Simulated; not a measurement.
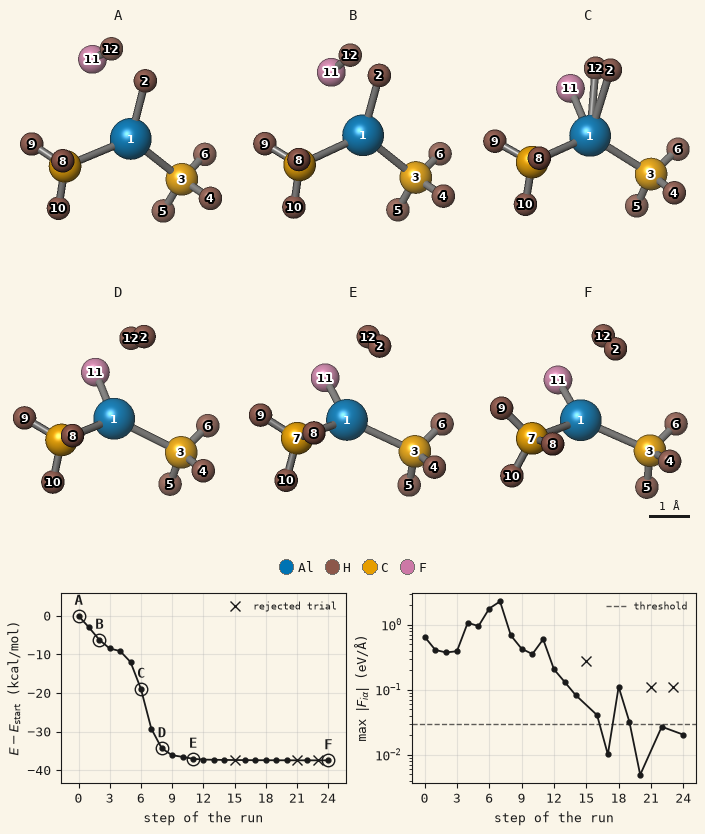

Frames of a relaxation of C₂H₈AlF, marked on the history of the run. A ball-and-stick model, seen at a tilt.

The run was meant to prepare an end point of a later path (reaction) calculation, from a guessed geometry; whether the relaxed structure still is that end point isn't judged here.

Computed with RKS PBE-D4/def2-SVP. (no spin polarisation; force threshold 0.03 eV/Å; at most 50 steps)

### Describe the path.

F11 moves most after the best rigid fit: 1.15 Å. Largest moves by element: F 1.15 Å, H 1.05 Å, Al 0.96 Å, C 0.18 Å. Among the contacts that change: F11–H12 0.938 → 2.452 Å, Al1–F11 2.879 → 1.697 Å, H2–H12 1.856 → 0.773 Å, Al1–H2 1.581 → 2.384 Å. New bonds form, among them: Al1–F11 (2.88 → 1.70 Å), H2–H12 (1.86 → 0.77 Å). Bonds break, among them: Al1–H2 (1.58 → 2.38 Å), F11–H12 (0.94 → 2.45 Å). Among the angles between lasting bonds that change: Al1–C7–H10 113.8° → 110.8°, Al1–C7–H9 109.2° → 112.0°, Al1–C3–H4 110.4° → 112.4°. Among other motions, groups turn about Al1–C7 by about 80°, Al1–C3 by about 55°. Over 21 accepted moves (24 points after the start) the energy falls by 37.4 kcal/mol. The largest force component goes from 0.65 to 0.02 eV/Å. The line search rejected the trial steps at points 15, 21, 23 of the run, counted from 0. The forces were under the threshold at step 17 (counted from 0), but the run went on from there. From step 0 to 2: F11 moves most (0.39 Å), energy −6.21 kcal/mol. From step 2 to 6: H12 moves most (0.57 Å), energy −12.7 kcal/mol. From step 6 to 8: H2 moves most (0.34 Å), energy −15.4 kcal/mol. From step 8 to 11: F11 moves most (0.30 Å), energy −2.71 kcal/mol. From step 11 to 24: H8 moves most (0.31 Å), energy −0.40 kcal/mol.

```json
{"step": "0", "E − E(0), kcal/mol": "0.00", "largest force component, eV/Å": "0.6513", "note": ""}
{"step": "1", "E − E(0), kcal/mol": "-2.97", "largest force component, eV/Å": "0.4072", "note": ""}
{"step": "2", "E − E(0), kcal/mol": "-6.21", "largest force component, eV/Å": "0.3733", "note": ""}
{"step": "3", "E − E(0), kcal/mol": "-8.45", "largest force component, eV/Å": "0.3900", "note": ""}
{"step": "4", "E − E(0), kcal/mol": "-9.12", "largest force component, eV/Å": "1.0677", "note": ""}
{"step": "5", "E − E(0), kcal/mol": "-11.94", "largest force component, eV/Å": "0.9500", "note": ""}
{"step": "6", "E − E(0), kcal/mol": "-18.91", "largest force component, eV/Å": "1.7694", "note": ""}
{"step": "7", "E − E(0), kcal/mol": "-29.22", "largest force component, eV/Å": "2.2737", "note": ""}
{"step": "8", "E − E(0), kcal/mol": "-34.32", "largest force component, eV/Å": "0.6829", "note": ""}
{"step": "9", "E − E(0), kcal/mol": "-36.10", "largest force component, eV/Å": "0.4260", "note": ""}
{"step": "10", "E − E(0), kcal/mol": "-36.53", "largest force component, eV/Å": "0.3525", "note": ""}
{"step": "11", "E − E(0), kcal/mol": "-37.03", "largest force component, eV/Å": "0.5952", "note": ""}
{"step": "12", "E − E(0), kcal/mol": "-37.24", "largest force component, eV/Å": "0.2059", "note": ""}
{"step": "13", "E − E(0), kcal/mol": "-37.28", "largest force component, eV/Å": "0.1311", "note": ""}
{"step": "14", "E − E(0), kcal/mol": "-37.33", "largest force component, eV/Å": "0.0829", "note": ""}
{"step": "15", "E − E(0), kcal/mol": "-37.22", "largest force component, eV/Å": "0.2791", "note": "rejected"}
{"step": "16", "E − E(0), kcal/mol": "-37.37", "largest force component, eV/Å": "0.0406", "note": ""}
{"step": "17", "E − E(0), kcal/mol": "-37.39", "largest force component, eV/Å": "0.0101", "note": ""}
{"step": "18", "E − E(0), kcal/mol": "-37.40", "largest force component, eV/Å": "0.1107", "note": ""}
{"step": "19", "E − E(0), kcal/mol": "-37.41", "largest force component, eV/Å": "0.0319", "note": ""}
{"step": "20", "E − E(0), kcal/mol": "-37.42", "largest force component, eV/Å": "0.0049", "note": ""}
{"step": "21", "E − E(0), kcal/mol": "-37.42", "largest force component, eV/Å": "0.1102", "note": "rejected"}
{"step": "22", "E − E(0), kcal/mol": "-37.43", "largest force component, eV/Å": "0.0269", "note": ""}
{"step": "23", "E − E(0), kcal/mol": "-37.42", "largest force component, eV/Å": "0.1088", "note": "rejected"}
{"step": "24", "E − E(0), kcal/mol": "-37.43", "largest force component, eV/Å": "0.0203", "note": ""}
```

Cost: the PBE-D4/def2-SVP relaxation behind this (12 atoms in its input) needed 46 s on 2 threads of Intel Xeon Platinum 8259CL (Skylake/Cascade Lake), with a peak memory of 0.15 GiB. Command: `dft run input.yaml --threads 2 --pin off --max-ram 3072MiB --backend cpu --events-out ev --progress --plain --runs-dir out`. The host was shared, so the time is rough. The program was a development build.
